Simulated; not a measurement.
# Single-point calculation, with input and output: CdHgS$_{2}$

System: CdHgS$_{2}$ (R3m, 4 atoms in the cell).
Method: DFT, PBE0, plane waves, PAW.

The structure was built on a prototype by a generator; it need not be a known phase. The run did not end well. The geometry comes from this level: r2SCAN. Figures and captions count atoms from 1; the log counts them from 0 in places.

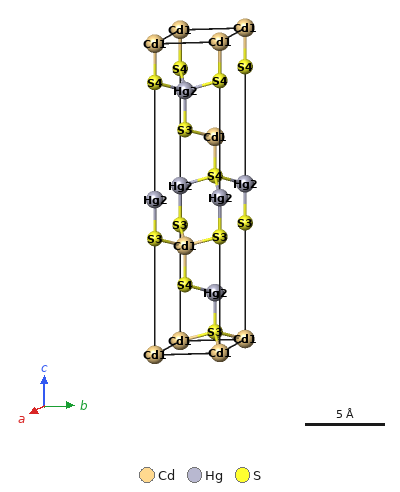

The structure as given in the input (ball-and-stick view of the cell 3 times as large as that of the calculation, set on its symmetry axes, seen slightly off an axis; atoms are numbered from 1 in the order of the input). An atom can appear more than once, as a periodic image. Near neighbours in the periodic cell (some may lie outside the picture): Cd has 4 S at 2.55 Å; Hg has 4 S at 2.57 Å; S has 3 Cd at 2.55 Å and 1 Hg at 2.57 Å; S has 1 Cd at 2.55 Å and 3 Hg at 2.57 Å.

**The input**
```yaml
crystal:
  lattice:
    - [2.0893007427, 1.2062583462, 6.8025831702]
    - [-2.0893007427, 1.2062583462, 6.8025831702]
    - [0.0, -2.4125166924, 6.8025831702]
  atoms:
    - { symbol: Cd, position: [1.0006510928, 0.0006510928, 0.0006510928] }
    - { symbol: Hg, position: [0.4996895812, 0.4996895812, 0.4996895812] }
    - { symbol: S, position: [0.3739237543, 0.3739237543, 0.3739237543] }
    - { symbol: S, position: [0.8757355717, 0.8757355717, 0.8757355717] }
kpoints:
  mp_grid: { grid: [6, 6, 6] }
  band_path:
    path:
      - [0.0, 0.0, 0.0]
      - [-0.5, -0.5, -0.5]
      - [-0.5, -0.1876290994, -0.8123709006]
      - [-0.1876290994, 0.1876290994, -0.5]
      - [0.0, 0.0, -0.5]
      - [0.0, 0.3438145497, -0.3438145497]
      - [-0.3438145497, 0.0, -0.6561854503]
      - [-0.5, 0.0, -0.5]
    npoints: 1
hamiltonian:
  xc: pbe0
scf:
  occupations: { method: fixed }
  n_extra_bands: 5
output:
  forces: true
  stress: true
  eigenvalues: true
```

Launch command:
```bash
dft run input.yaml --threads 2 --pin off --max-ram 2211MiB --backend cpu --events-out ev --progress --plain --runs-dir out
```

**Log**
```
Warning: output.stress: scf.convergence.dr2_threshold = 1e-7 eV (the SCF's general default) is looser than the 4e-10 eV advised for a printed stress (1e-10 eV for each atom of the cell: 4). What an SCF threshold leaves in a stress goes as its square root, and in the free energy as the threshold itself, and one threshold admits the most on a small cell: of the crystals measured, under no hybrid functional and no lock of the moments, on runs that ended without the residual-converged pass, on stresses that held no estimate of that error, the worst erred by over 100 MPa in a component at 1e-7 eV an atom and by under 5 at 1e-10. Set scf.convergence.dr2_threshold to 4e-10 eV or tighter. The threshold is an SCF's pass mark: one that does not reach it within its budget of iterations ends unconverged, or closes short of it on a stop that the run arms, and scf.convergence.dr2_threshold's page says what that costs each kind of run
Warning: output.stress: scf.exx.energy_threshold = 1e-6 eV is looser than the 4e-8 eV advised for a stress under a hybrid functional (1e-8 eV for each atom of the cell: 4). Every SCF of the exchange loop can meet its threshold on dr2 while the loop round them stops early: no threshold on dr2 bounds what that leaves in the stress. Set scf.exx.energy_threshold to 4e-8 eV or tighter. The threshold is the loop's pass mark: a loop that does not reach it within its budget of cycles ends unconverged, and scf.exx.energy_threshold's page has the law
basis.fft_grid_basis auto: the FFT boxes are laid along the combinations [[1, 0, -1], [0, 1, -1], [0, 0, 1]] of the cell's own vectors, 4.179, 4.179 and 7.218 Å long. The dense box has 30×30×50 points. Along the cell's own vectors, as sized, it would have 50×50×50, 2.78 times as many. Of the 6 symmetry operations that the crystal satisfies within crystal.symmetry.tolerance (time reversal apart; of a slab, those that keep its plane) the dense box along the cell's own vectors carries 6, and the one as laid loses 4 of those. basis.fft_grid_basis: typed keeps the cell's own vectors: state it where this run's energies or levels are differenced outside the engine with another run's, or held beside a run that keeps those vectors.
scf.n_extra_bands = 5 over 26 filled bands (N_el = 52.0): the run solves 31 bands
Engine: dft, aarch64-unknown-linux-gnu
Pseudopotentials: kind: paw
Pseudopotential: Cd, paw, valence charge 20, recommended cutoff 420 eV (normal), Cd.paw
Pseudopotential: Hg, paw, valence charge 20, recommended cutoff 420 eV (normal), Hg.paw
Pseudopotential: S, paw, valence charge 6, recommended cutoff 420 eV (normal), S.paw
Functional definition: PBE0
  parameter a = 0.25
  parameter kappa = 0.804
  parameter beta = 0.06672455060314922
  exchange = (1 - a)*pbe_x(kappa = kappa, mu = beta*pi^2/3) + a*exact_x
  correlation = pbe_c(beta = beta)
davidson cushion auto → on  (no smearing: the cushion is to keep the highest requested band from converging to the state above it; pin scf.eigensolver.cushion to override)
Crystal: 4 atoms, lattice volume = 102.865 Å³
Basis set: ecut = 420 eV, 1973 PW (Γ), FFT grids on a1−a3, a2−a3, a3, exchange–correlation on 60×60×100 points (8 copies of the dense FFT grid, shifted against one another)
Bands: 31, of which v1, the nominal top of the filled ones, is band 26 counted from 1 (25 counted from 0)
Symmetry: 6 space group operations
Space group: R3m (ITA 160), of the structure as read, at distance tolerance 4.7e-5 Å
k-points: 32 of 216 (time reversal used)
Non-local potential: Cd, projectors of the file, l = 0: 3, l = 1: 2, l = 2: 2, l = 3: 1
Non-local potential: Hg, projectors of the file, l = 0: 3, l = 1: 2, l = 2: 2, l = 3: 1
Non-local potential: S, projectors of the file, l = 0: 2, l = 1: 2, l = 2: 2
PAW form: soft (Blöchl's): semilocal exchange-correlation on the pseudo side does not see the compensation charge
PAW frozen core: Cd, regenerated for the run's functional, and the local potential with it (the file was generated under x = pbe(κ = 0.804, μ = 0.2195149727645171), c = pbe(β = 0.06672455060314922))
PAW frozen core: Hg, regenerated for the run's functional, and the local potential with it (the file was generated under x = pbe(κ = 0.804, μ = 0.2195149727645171), c = pbe(β = 0.06672455060314922))
PAW frozen core: S, regenerated for the run's functional, and the local potential with it (the file was generated under x = pbe(κ = 0.804, μ = 0.2195149727645171), c = pbe(β = 0.06672455060314922))
PAW one-centre angular grid: Cd, 590 points (default); XC on 64 Gauss nodes
PAW one-centre angular grid: Hg, 590 points (default); XC on 64 Gauss nodes
PAW one-centre angular grid: S, 110 points (default); XC on 64 Gauss nodes
Initial density: superposition of atomic densities (neutral atoms: chi_scale 0, normalization atom), corrected by the library's trained network
Initial wavefunctions: pseudopotential atomic-orbital guess
Functional: x = pbe(κ = 0.804, μ = 0.2195149727645171), c = pbe(β = 0.06672455060314922), warm-up for x = 0.75 pbe(κ = 0.804, μ = 0.2195149727645171) + 0.25 exact, c = pbe(β = 0.06672455060314922)
SCF iter   1: F=—  HF=-23873.607581 eV  |F-HF|=—  |Δ(HF+E_count)|=         —  Δρ=1.87e-3  dr2=3.01e-3  ethr=1.77e-3  ⟨swp⟩=9.5  Hψ=4655  notcnv=0
preconditioner: auto → none  [insulator: Δε(μ)=0.163 eV  Ē_g=10.662 eV  n_scr=28 (ndim 8)  ℏωp=22.0 eV  f_vac=0.135]
iter 2 solved again at ethr=3.54e-7 eV; its pass at ethr=5.78e-6 eV (dr2=1.84e-4 eV) is discarded
SCF iter   2: F=—  HF=-23873.607261 eV  |F-HF|=—  |Δ(HF+E_count)|=   3.20e-4  Δρ=3.94e-4  dr2=1.82e-4  ethr=3.54e-7  ⟨swp⟩=2.8  Hψ=5502  notcnv=0  defer=2
SCF iter   3: F=—  HF=-23873.607285 eV  |F-HF|=—  |Δ(HF+E_count)|=   2.41e-5  Δρ=2.12e-4  dr2=4.33e-5  ethr=3.51e-7  ⟨swp⟩=3.4  Hψ=2728  notcnv=0  defer=1
SCF iter   4: F=—  HF=-23873.607303 eV  |F-HF|=—  |Δ(HF+E_count)|=   1.76e-5  Δρ=1.07e-4  dr2=6.04e-6  ethr=8.32e-8  ⟨swp⟩=3.5  Hψ=2538  notcnv=0
SCF iter   5: F=-23873.607318 eV  HF=-23873.607316 eV  |F-HF|=1.95e-6  |Δ(HF+E_count)|=   1.32e-5  Δρ=3.86e-5  dr2=1.16e-6  ethr=1.16e-8  ⟨swp⟩=4.0  Hψ=2757  notcnv=0
SCF 1 stopped early in 5 iterations: F = -23873.607318 eV  dr2 = 1.16e-6
  greatest PAW one-centre occupation: 1.000 electrons in one spin orbital (limit 2), on the Hg atom at site 1 (counted from 0), in its partial waves of l = 0
Initial density: handed on by an earlier stage of this run
Initial wavefunctions: those handed on with the density
Functional: x = 0.75 pbe(κ = 0.804, μ = 0.2195149727645171) + 0.25 exact, c = pbe(β = 0.06672455060314922)
Frozen-core exchange: fock
SCF iter   1: F=—  HF=-23878.680318 eV  |F-HF|=—  |Δ(HF+E_count)|=         —  Δρ=6.85e-3  dr2=3.16e-2  ethr=2.23e-8  ⟨swp⟩=8.6  Hψ=6373  notcnv=0
preconditioner: auto → none  [insulator: Δε(μ)=1.551 eV  Ē_g=13.308 eV  n_scr=28 (ndim 8)  ℏωp=22.0 eV  f_vac=0.135]
SCF iter   2: F=—  HF=-23878.670936 eV  |F-HF|=—  |Δ(HF+E_count)|=   9.38e-3  Δρ=2.81e-3  dr2=7.08e-3  ethr=2.23e-8  ⟨swp⟩=5.7  Hψ=4869  notcnv=0
SCF iter   3: F=—  HF=-23878.696353 eV  |F-HF|=—  |Δ(HF+E_count)|=   2.54e-2  Δρ=1.99e-3  dr2=2.53e-3  ethr=2.23e-8  ⟨swp⟩=5.9  Hψ=4841  notcnv=0
SCF iter   4: F=—  HF=-23878.695708 eV  |F-HF|=—  |Δ(HF+E_count)|=   6.45e-4  Δρ=4.87e-4  dr2=2.51e-4  ethr=2.23e-8  ⟨swp⟩=4.3  Hψ=3938  notcnv=0
SCF iter   5: F=—  HF=-23878.696428 eV  |F-HF|=—  |Δ(HF+E_count)|=   7.20e-4  Δρ=2.88e-4  dr2=7.04e-5  ethr=2.23e-8  ⟨swp⟩=4.5  Hψ=3756  notcnv=0
SCF iter   6: F=-23878.696410 eV  HF=-23878.696410 eV  |F-HF|=6.48e-7  |Δ(HF+E_count)|=   1.77e-5  Δρ=3.73e-5  dr2=6.71e-6  ethr=2.23e-8  ⟨swp⟩=3.1  Hψ=3148  notcnv=0
SCF 2 stopped early in 6 iterations: F = -23878.696410 eV  dr2 = 6.71e-6
  Residual-converged pass: ⟨swp⟩=3.0  Hψ=2668  notcnv=0  max |occ|·‖R‖ = 5.9e-6 eV (tolerance 6.7e-6 eV)  dr2=6.72e-6  dr2_onsite=4.74e-8  max |Δocc| = 0.0e0
  greatest PAW one-centre occupation: 1.001 electrons in one spin orbital (limit 2), on the Hg atom at site 1 (counted from 0), in its partial waves of l = 0
```

**Outcome**

```json
{"quantity": "outcome", "value": "stopped at the time limit"}
{"quantity": "space group (tolerance 0.01 Å)", "value": "R3m (160)"}
{"quantity": "hardware", "value": "2 threads of Arm Neoverse V1, 24 GiB of memory available, shared host"}
{"quantity": "wall time", "value": "18 min (CPU time 32 min)"}
{"quantity": "peak memory", "value": "1.8 GiB"}
```

**What went wrong**

The run was cut off by its time limit, so the output is incomplete. Warnings of the run: the exchange loop's threshold is looser than advised for the stress; the SCF threshold is looser than advised for the printed stress.
